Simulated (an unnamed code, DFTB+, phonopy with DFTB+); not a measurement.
# AgB (Pm-3m): a ladder of cost for phonons

Aim: how near do cheap force models come to DFT for the phonons of AgB (Pm-3m)?

Calculated with the unnamed code; DFT PBE, scalar-relativistic, plane waves, PAW (first level).

The structure was built from a prototype and need not be the compound's stable phase.

## 1. The starting structure

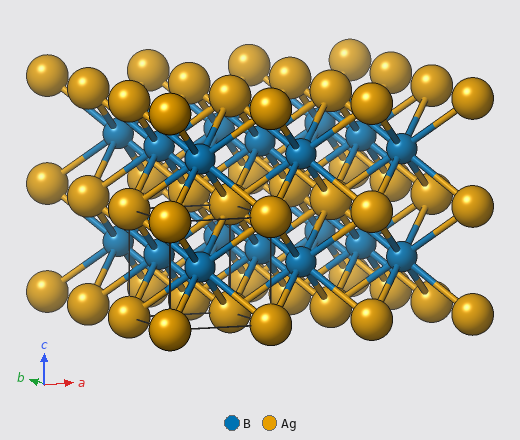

The starting structure, seen slightly off an axis (boron blue, silver orange). 3×3×2 cells are drawn. Some periodic images of atoms are drawn too.

## 2. A probe with smearing

A cheap run with smearing and empty bands tells whether the crystal has a gap, which sets the smearing width and the k meshes later on.

Contents of input.yaml:

```yaml
crystal:
  lattice:
    - [3.04475, 0.0, 0.0]
    - [0.0, 3.04475, 0.0]
    - [0.0, 0.0, 3.04475]
  atoms:
    - { symbol: B, position: [0.5, 0.5, 0.5] }
    - { symbol: Ag, position: [0.0, 0.0, 0.0] }
kpoints:
  mp_grid: { grid: [6, 6, 6] }
hamiltonian:
  xc: pbe
scf:
  occupations: { method: gaussian, width: 0.1 }
output:
  forces: true
  stress: true
  eigenvalues: true
```

On the command line:

```
$ dft run input.yaml --threads 2 --pin off --max-ram 5120MiB --backend cpu --events-out ev --progress --plain --runs-dir out
```

Numbers of over 12 decimals in the logs are rounded to 6 here.

The log of the run:

```text
Engine: dft, x86_64-unknown-linux-gnu
Pseudopotentials: kind: paw
Pseudopotential: B, paw, valence charge 3, recommended cutoff 420 eV (normal), B.paw
Pseudopotential: Ag, paw, valence charge 19, recommended cutoff 420 eV (normal), Ag.paw
Functional definition: PBE
  parameter kappa = 0.804
  parameter beta = 0.066725
  exchange = pbe_x(kappa = kappa, mu = beta*pi^2/3)
  correlation = pbe_c(beta = beta)
Crystal: 2 atoms, lattice volume = 28.226 Å³
Basis set: ecut = 420 eV, 515 PW (Γ), exchange–correlation on 48×48×48 points (8 copies of the dense FFT grid, shifted against one another)
Bands: 15, of which v1, the nominal top of the filled ones, is band 11 counted from 1 (10 counted from 0)
Symmetry: 48 space group operations
Space group: Pm-3m (ITA 221), of the structure as read, at distance tolerance 3.0e-5 Å
k-points: 20 of 216
Non-local potential: B, projectors of the file, l = 0: 2, l = 1: 2, l = 2: 1
[...]
E_aug_tail   = 0.000314  (compensation charges beyond the density's cutoff)
  E_ewald      = -2698.608173
  E_smearing   = -0.005434  (= −TS)
  E_closure    = 0.000000  (closes the sum)
  Σ components = -7743.542321   (vs F -7743.542321, Δ=0.00e0)
--- Forces (eV/Å), atoms counted from 1 ---
  atom   1  B      0.00000000     0.00000000     0.00000000
  atom   2  Ag    -0.00000000     0.00000000    -0.00000000
  max |Σ_I F_I| component: 1.15e-30 eV/Å
--- Stress (GPa, compression-positive) ---
      -11.233301      -0.000000       0.000000
        0.000000     -11.233301       0.000000
        0.000000       0.000000     -11.233301
  P = ⅓ Tr σ = -11.2333 GPa (-112.333 kbar)
--- Band table (eV; the first three rows and the last of 20) ---
  k-point 0: bands = [... 7 lower, 8.8675, 8.8675, 8.8675, 14.8797, 14.8797, 14.8797, 19.6040, 24.4439]
  k-point 1: bands = [... 7 lower, 8.6185, 8.6185, 8.8851, 13.2866, 15.4159, 15.4159, 20.3403, 24.2828]
  k-point 2: bands = [... 7 lower, 8.1906, 8.1906, 8.9206, 11.1387, 16.5682, 16.5682, 21.2237, 23.9267]
  k-point 19: bands = [... 7 lower, 9.4839, 9.4839, 10.0884, 15.1313, 15.1313, 15.1313, 17.2940, 17.2940]
[key lines of the parts left out:]
SCF converged after 6 iterations
Free energy (F): -7743.542321 eV
Fermi energy:    12.968740 eV
```

It took 0.81 s on 2 threads of AMD EPYC 7R43, shared host; peak memory 0.32 GiB.

Worked out from the results:

| Item | Value |
| --- | --- |
| pressure | -11.23 GPa |
| volume per atom | 14.11 Å³ |
| gap on the k-mesh | 0 eV |

No gap opens on this mesh, so smearing is kept; the start stands at -11 GPa.

## 3. Rough relaxation

The start is far from rest, so a first relaxation with loose thresholds takes it most of the way.

input.yaml, as its differences from that of step 2:

```diff
@@ -18 +18,6 @@
   eigenvalues: true
+relax:
+  adjacent_minimum: "off"
+  f_tol: 0.05
+  max_steps: 80
+  cell: { stress_tol: 0.5 }
```

The log of the run:

```text
[...]
Crystal: 2 atoms, lattice volume = 28.226 Å³
Basis set: ecut = 420 eV, 515 PW (Γ), exchange–correlation on 48×48×48 points (8 copies of the dense FFT grid, shifted against one another)
Bands: 15, of which v1, the nominal top of the filled ones, is band 11 counted from 1 (10 counted from 0)
Symmetry: 48 space group operations
[...]
k-points: 20 of 216
[...]
SCF iter   1: F=—  HF=-7743.542668 eV  |F-HF|=—  |Δ(HF+E_count)|=         —  Δρ=2.58e-3  dr2=2.91e-3  ethr=1.77e-3  ⟨swp⟩=4.2  Hψ=1327  notcnv=0
[...]
SCF iter   6: F=-7743.542321 eV  HF=-7743.542321 eV  |F-HF|=1.73e-10  |Δ(HF+E_count)|=   4.11e-8  Δρ=1.63e-6  dr2=2.81e-10  ethr=3.78e-10  ⟨swp⟩=2.7  Hψ=1135  notcnv=0
SCF 1 converged in 6 iterations: F = -7743.542321 eV  dr2 = 2.81e-10
[...]
--- Stress (GPa, compression-positive) ---
       -0.379747       0.000000      -0.000000
        0.000000      -0.379747      -0.000000
       -0.000000      -0.000000      -0.379747
  P = ⅓ Tr σ = -0.3797 GPa (-3.797 kbar)
--- Band table (eV; the first three rows and the last of 20) ---
  k-point 0: bands = [... 7 lower, 11.1051, 11.1051, 11.1051, 17.5271, 17.5271, 17.5271, 23.8273, 27.7797]
  k-point 1: bands = [... 7 lower, 10.7805, 10.7805, 11.1280, 15.8994, 18.1819, 18.1819, 24.4605, 27.4540]
  k-point 2: bands = [... 7 lower, 10.2351, 10.2351, 11.1741, 13.6601, 19.5788, 19.5788, 25.1770, 26.7802]
  k-point 19: bands = [... 7 lower, 11.8847, 11.8847, 12.9626, 18.1247, 18.1247, 18.1247, 19.9962, 19.9962]
--- Relaxed structure (3 steps of the walk, 3 accepted, 1 SCFs on fresh bases) ---
  F+E_penalty+E_count = -7743.68514151 eV   max|allowed force component| = 8.217e-32 eV/Å   (the final SCF, on the basis selected at the relaxed cell)
  cell:  # Å, volume = 24.6474 Å³
    - [2.910206, 0, 0]
    - [0, 2.910206, 0.0]
    - [0, 0.0, 2.910206]
  atoms:
    - { symbol: B, position: [0.5, 0.5, 0.5] }
    - { symbol: Ag, position: [0, 0, 0] }
[key lines of the parts left out:]
SCF converged after 6 iterations
Free energy (F): -7743.685142 eV
Fermi energy:    15.859224 eV
```

Elapsed: 2.8 s, on 2 threads; peak memory 0.34 GiB; 4.6 s of CPU time.

Relaxation path:

| step | energy less that of the first step (eV) | largest force component (eV/Å) | pressure (GPa) | volume (Å³) |
| --- | --- | --- | --- | --- |
| 1 | 0.0000 | 0.0000 | -11.23 | 28.23 |
| 2 | -0.1441 | 0.0000 | 1.28 | 24.30 |
| 3 | -0.1449 | 0.0000 | -0.35 | 24.65 |
| 4* | -0.1428 | 0.0000 | -0.38 | 24.65 |

Relaxation steps marked * repeat the geometry before them on a plane-wave basis chosen anew for their cell, so energy and pressure can jump there.

The run keeps the 48 symmetry operations that it works with, so distortions that break them were not tested.

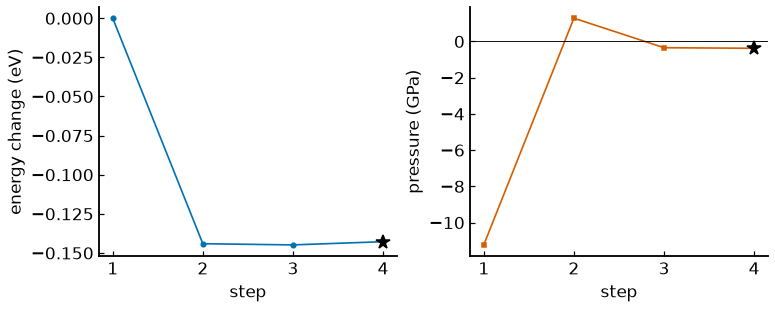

Energy and pressure along the relaxation. Stars mark steps on a basis chosen anew.

| conventional cell, symmetrised | before | after | change |
| --- | --- | --- | --- |
| a (Å) | 3.045 | 2.910 | -4.4 % |
| b (Å) | 3.045 | 2.910 | -4.4 % |
| c (Å) | 3.045 | 2.910 | -4.4 % |
| volume (Å³/atom) | 14.11 | 12.32 | -12.7 % |

Final coordinates:

```cif
data_structure
_symmetry_space_group_name_H-M 'P 1'
_symmetry_Int_Tables_number 1
_cell_length_a 2.9102
_cell_length_b 2.9102
_cell_length_c 2.9102
_cell_angle_alpha 90.000
_cell_angle_beta 90.000
_cell_angle_gamma 90.000
_cell_volume 24.65
loop_
_atom_site_label
_atom_site_type_symbol
_atom_site_fract_x
_atom_site_fract_y
_atom_site_fract_z
_atom_site_occupancy
B1 B 0.50000 0.50000 0.50000 1
Ag2 Ag 0.00000 0.00000 0.00000 1
```

Numbers from this step:

* pressure: -0.3797 GPa
* volume per atom: 12.32 Å³

## 4. Relaxing the cell and atoms

Harmonic phonons need atoms free of forces, and the cell at zero pressure is wanted, so the reference level first brings cell and atoms to rest.

input.yaml, the sections that differ from step 3:

```yaml
crystal:
  lattice:
    - [2.9102058556, 0.0, 0.0]
    - [0.0, 2.9102058556, 0.0]
    - [0.0, 0.0, 2.9102058556]
  atoms:
    - { symbol: B, position: [0.5, 0.5, 0.5] }
    - { symbol: Ag, position: [0.0, 0.0, 0.0] }
kpoints:
  mp_grid: { grid: [12, 12, 12] }
relax:
  adjacent_minimum: "off"
  f_tol: 0.005
  max_steps: 80
  cell: { stress_tol: 0.05 }
# hamiltonian, scf, output: as in step 3
```

The log of the run:

```text
[...]
Crystal: 2 atoms, lattice volume = 24.647 Å³
Basis set: ecut = 420 eV, 461 PW (Γ), exchange–correlation on 40×40×40 points (8 copies of the dense FFT grid, shifted against one another)
Bands: 15, of which v1, the nominal top of the filled ones, is band 11 counted from 1 (10 counted from 0)
Symmetry: 48 space group operations
[...]
k-points: 84 of 1728
[...]
SCF iter   1: F=—  HF=-7743.710032 eV  |F-HF|=—  |Δ(HF+E_count)|=         —  Δρ=1.85e-3  dr2=5.67e-4  ethr=1.77e-3  ⟨swp⟩=4.1  Hψ=5567  notcnv=0
[...]
SCF iter   6: F=-7743.710290 eV  HF=-7743.710290 eV  |F-HF|=2.00e-11  |Δ(HF+E_count)|=   2.37e-9  Δρ=4.53e-7  dr2=2.20e-11  ethr=1.26e-11  ⟨swp⟩=1.6  Hψ=3738  notcnv=0
SCF 1 converged in 6 iterations: F = -7743.710290 eV  dr2 = 2.20e-11
[...]
relax step   1: F+E_penalty+E_count = -7743.71028977 eV  Δ(F+E_penalty+E_count) = +0.000e0 eV  max|allowed force component| = 9.203e-31 eV/Å  Δτ_max = 0.0000 Å  P = +0.304 GPa  Ω = 24.647 Å³  (6 SCF iters, dr2 threshold 1.00e-7 eV, accepted)
[...]
relax step   2: F+E_penalty+E_count = -7743.71028157 eV  Δ(F+E_penalty+E_count) = +8.194e-6 eV  max|allowed force component| = 6.574e-32 eV/Å  Δτ_max = 0.0000 Å  P = -0.080 GPa  Ω = 24.720 Å³  energy of the carried Pulay correction = -5.885e-5 eV  (6 SCF iters, dr2 threshold 2.00e-7 eV, accepted)
[...]
relax step   4: F+E_penalty+E_count = -7743.71033029 eV  Δ(F+E_penalty+E_count) = -3.269e-5 eV  max|allowed force component| = 2.136e-31 eV/Å  Δτ_max = 0.0000 Å  P = +0.000 GPa  Ω = 24.705 Å³  stress off target by 1.85e-4 GPa  SCF on the basis re-selected at this cell (its energy is not comparable with the rows above)  (7 SCF iters)
basis re-selected at this cell: Δ(F+E_penalty+E_count) = -3.269e-5 eV, ΔP = +0.000 GPa vs the last step (what re-selecting the basis moved, of the pressure what is left beyond the Pulay correction that the steps carried, after the strain that the cell walked since its last selection, with what the two solves' SCF thresholds leave and, on support functions, any second-order correction that the steps lacked; it is no m [...]
SCF converged after 7 iterations
Free energy (F): -7743.710330 eV
[...]
Internal energy: -7743.708108 eV  (E = F + TS)
E sigma→0 (E₀):  -7743.709219 eV
Entropy (-TS):   -0.002222 eV (-1.111 meV/atom)
Fermi energy:    15.669445 eV
[...]
--- Stress (GPa, compression-positive) ---
        0.000185       0.000000       0.000000
        0.000000       0.000185       0.000000
        0.000000       0.000000       0.000185
  P = ⅓ Tr σ = 0.0002 GPa (0.002 kbar)
--- Band table (eV; the first three rows and the last of 84) ---
  k-point 0: bands = [... 7 lower, 11.0992, 11.0992, 11.0992, 17.4690, 17.4690, 17.4690, 23.7477, 27.7218]
  k-point 1: bands = [... 7 lower, 11.0075, 11.0075, 11.1053, 16.9746, 17.6442, 17.6442, 23.9760, 27.6358]
  k-point 2: bands = [... 7 lower, 10.7739, 10.7739, 11.1221, 15.8473, 18.1231, 18.1231, 24.3824, 27.3972]
  k-point 83: bands = [... 7 lower, 11.8765, 11.8765, 12.8969, 18.0748, 18.0748, 18.0748, 19.9519, 19.9519]
--- Relaxed structure (3 steps of the walk, 3 accepted, 1 SCFs on fresh bases) ---
[...]
cell:  # Å, volume = 24.7050 Å³
    - [2.912470, 0, 0]
    - [0, 2.912470, 0.0]
    - [0, 0.0, 2.912470]
  atoms:
    - { symbol: B, position: [0.5, 0.5, 0.5] }
    - { symbol: Ag, position: [0, 0, 0] }
```

Wall time 6.7 s (2 threads); peak memory 0.36 GiB.

Little changed from the start: no atom moved by 0.005 Å and no cell edge by 0.1 %.

Worked out from the results:

```
pressure        : 1.85e-4 GPa
volume per atom : 12.35 Å³
```

## 5. Tight relaxation

Linear response wants forces and stress near zero, so the relaxation is tightened. Mesh or smearing change with it, which can move the cell a little.

input.yaml, the sections that differ from step 4:

```yaml
crystal:
  lattice:
    - [2.9124701374, 0.0, 0.0]
    - [0.0, 2.9124701374, 0.0]
    - [0.0, 0.0, 2.9124701374]
  atoms:
    - { symbol: B, position: [0.5, 0.5, 0.5] }
    - { symbol: Ag, position: [0.0, 0.0, 0.0] }
scf:
  occupations: { method: methfessel_paxton, width: 0.15 }
relax:
  adjacent_minimum: "off"
  f_tol: 0.001
  max_steps: 60
  cell: { stress_tol: 0.01 }
# kpoints, hamiltonian, output: as in step 4
```

The log of the run:

```text
[...]
Crystal: 2 atoms, lattice volume = 24.705 Å³
Basis set: ecut = 420 eV, 461 PW (Γ), exchange–correlation on 40×40×40 points (8 copies of the dense FFT grid, shifted against one another)
Bands: 15, of which v1, the nominal top of the filled ones, is band 11 counted from 1 (10 counted from 0)
Symmetry: 48 space group operations
[...]
k-points: 84 of 1728
[...]
SCF iter   1: F=—  HF=-7743.708386 eV  |F-HF|=—  |Δ(HF+E_count)|=         —  Δρ=1.85e-3  dr2=5.96e-4  ethr=1.77e-3  ⟨swp⟩=4.1  Hψ=5510  notcnv=0
[...]
SCF iter   5: F=-7743.708642 eV  HF=-7743.708642 eV  |F-HF|=2.04e-9  |Δ(HF+E_count)|=   2.98e-7  S|Δr|=    0.00e0  Δρ=4.85e-6  dr2=3.53e-9  ethr=4.55e-10  ⟨swp⟩=5.1  Hψ=5440  notcnv=0
SCF 1 converged in 5 iterations: F = -7743.708642 eV  dr2 = 3.53e-9
[...]
relax step   1: F+E_penalty+E_count = -7743.70864174 eV  Δ(F+E_penalty+E_count) = +0.000e0 eV  max|allowed force component| = 2.301e-31 eV/Å  Δτ_max = 0.0000 Å  P = +0.025 GPa  Ω = 24.705 Å³  (5 SCF iters, dr2 threshold 1.00e-7 eV, accepted)
[...]
relax step   2: F+E_penalty+E_count = -7743.70863712 eV  Δ(F+E_penalty+E_count) = +4.623e-6 eV  max|allowed force component| = 1.052e-30 eV/Å  Δτ_max = 0.0000 Å  P = -0.007 GPa  Ω = 24.711 Å³  energy of the carried Pulay correction = -4.960e-6 eV  (4 SCF iters, dr2 threshold 1.61e-9 eV, accepted)
[...]
relax step   3: F+E_penalty+E_count = -7743.70864386 eV  Δ(F+E_penalty+E_count) = -6.743e-6 eV  max|allowed force component| = 5.259e-31 eV/Å  Δτ_max = 0.0000 Å  P = -0.008 GPa  Ω = 24.711 Å³  stress off target by 7.56e-3 GPa  SCF on the basis re-selected at this cell (its energy is not comparable with the rows above)  (5 SCF iters)
[...]
SCF converged after 5 iterations
Stability not checked: this state was not tested for a lower state beside it, because cold or Methfessel-Paxton smearing, or corrected tetrahedra, fill the levels in a way that the test cannot read (fill_not_monotonic; see scf.lower_state_search)
Free energy (F): -7743.708644 eV
[...]
Internal energy: -7743.710371 eV  (E = F + TS)
E sigma→0 (E₀):  -7743.709076 eV
Entropy (-TS):   0.001727 eV (0.864 meV/atom)
Fermi energy:    15.675499 eV
[...]
--- Stress (GPa, compression-positive) ---
       -0.007559      -0.000000       0.000000
       -0.000000      -0.007559      -0.000000
        0.000000       0.000000      -0.007559
  P = ⅓ Tr σ = -0.0076 GPa (-0.076 kbar)
--- Band table (eV; the first three rows and the last of 84) ---
  k-point 0: bands = [... 7 lower, 11.0958, 11.0958, 11.0958, 17.4635, 17.4635, 17.4635, 23.7394, 27.7154]
  k-point 1: bands = [... 7 lower, 11.0041, 11.0041, 11.1019, 16.9692, 17.6387, 17.6387, 23.9677, 27.6295]
  k-point 2: bands = [... 7 lower, 10.7706, 10.7706, 11.1186, 15.8421, 18.1174, 18.1174, 24.3742, 27.3911]
  k-point 83: bands = [... 7 lower, 11.8727, 11.8727, 12.8909, 18.0691, 18.0691, 18.0691, 19.9467, 19.9467]
--- Relaxed structure (2 steps of the walk, 2 accepted, 1 SCFs on fresh bases) ---
[...]
cell:  # Å, volume = 24.7111 Å³
    - [2.912711, 0, 0.0]
    - [0, 2.912711, 0.0]
    - [0.0, 0.0, 2.912711]
  atoms:
    - { symbol: B, position: [0.500000, 0.500000, 0.500000] }
    - { symbol: Ag, position: [0, 0, 0.0] }
```

Wall time 6.5 s (2 threads); peak memory 0.37 GiB; 10 s of CPU time.

Little changed from the start: no atom moved by 0.005 Å and no cell edge by 0.1 %.

Numbers from this step:

```
pressure        : -0.007559 GPa
volume per atom : 12.36 Å³
```

The pressure is down to 0.008 GPa, small enough for phonons.

[end of part 1 of 3]

[Host names and launcher messages were left out of these logs when they were recorded.]

[Logs are printed without paths, hosts, clocks, repeated set-up lines and the standing remarks that a program may print on its own settings, such as how far it seeks lower states.]

[Hosts, paths, dates, database ids (printed as entryN), source tags and the programs' standing remarks are cut or masked in the printed files.]
